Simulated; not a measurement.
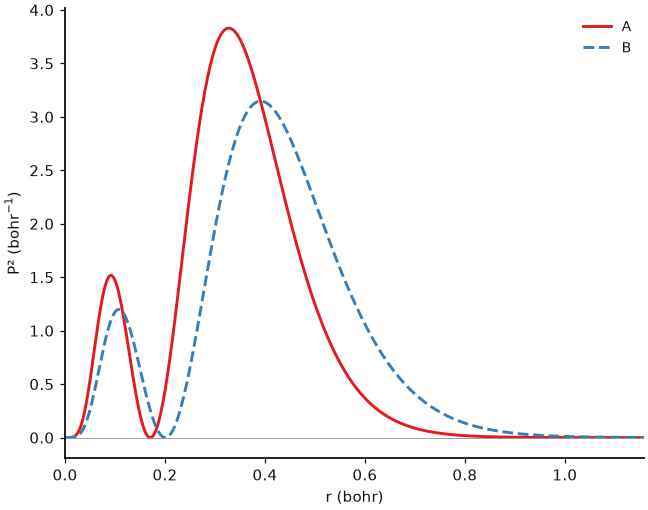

Two nuclei with the same 48 electrons, [Kr] 4d10 5s2, were computed: Pt³⁰⁺; Ra⁴⁰⁺. All numbers are computed, not measured: scalar-relativistic Kohn-Sham, PBE, spin-polarised, spherical densities, point nucleus (the in-house radial solver).

The plot shows P² of the 4d up orbital in both runs (large components where relativistic).

Question: Which curve belongs to which run?

Answer: A is Ra⁴⁰⁺ (⟨r⟩ = 0.342 bohr, eigenvalue −2100 eV); B is Pt³⁰⁺ (⟨r⟩ = 0.414 bohr, eigenvalue −1308 eV). The larger nuclear charge pulls the orbital in.

Cost: of two timed runs behind this, the shorter took 0.22 s of wall time and the longer 0.23 s, on one thread (processor not recorded).
